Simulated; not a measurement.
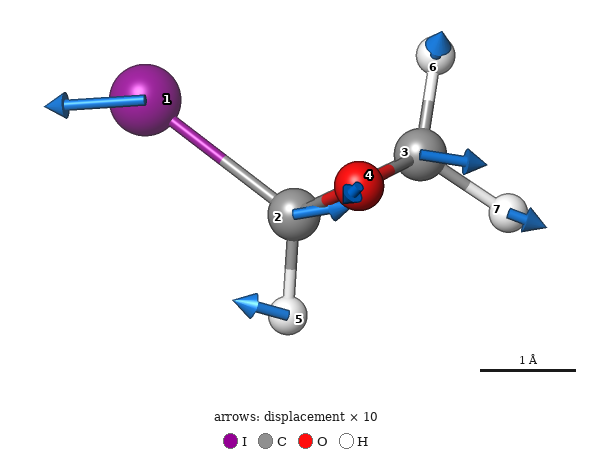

This is a relaxation of C2H3IO (coarse preliminary run). The starting structure is drawn; blue arrows show the displacements, magnified 10 times. The two geometries are superimposed by the best rigid fit.

Style: ball-and-stick. Shown face on.

The start comes from a force field.

Theory: RKS PBE-D4/def2-SVP. (force threshold 0.03 eV/Å; at most 200 steps)

**Atoms of which element are displaced furthest, and by how much?**

Iodine: up to 0.11 Å, against 0.07 Å for carbon.

**What did the optimiser do to the structure, and how much energy did it gain?**

The atom that moves furthest after the best rigid fit is I1 (0.11 Å). By element the largest moves are I 0.11 Å, C 0.07 Å, H 0.06 Å, O 0.03 Å. Some distances before and after: I1–C2 2.044 → 2.183 Å, C2–O4 1.468 → 1.386 Å, C3–O4 1.402 → 1.447 Å, C3–H7 1.130 → 1.106 Å. Among the angles between lasting bonds that change: I1–C2–H5 117.9° → 108.8°, H6–C3–H7 111.0° → 116.4°, C3–C2–H5 118.7° → 123.7°. The energy falls by 24.2 kJ/mol in 5 accepted moves (6 points after the start). The largest force component goes from 2.4 to 0.019 eV/Å. The line search rejected the trial step at point 4 of the run, counted from 0.

Cost: a run of the calculation behind this (7 atoms in its input) took 12 s on 2 threads of Arm Neoverse V1. Command: `dft run in.yaml --threads 2 --pin off --events-out ev --progress --plain --max-ram 4352MiB`. The host was shared with other jobs. The program was a development build.
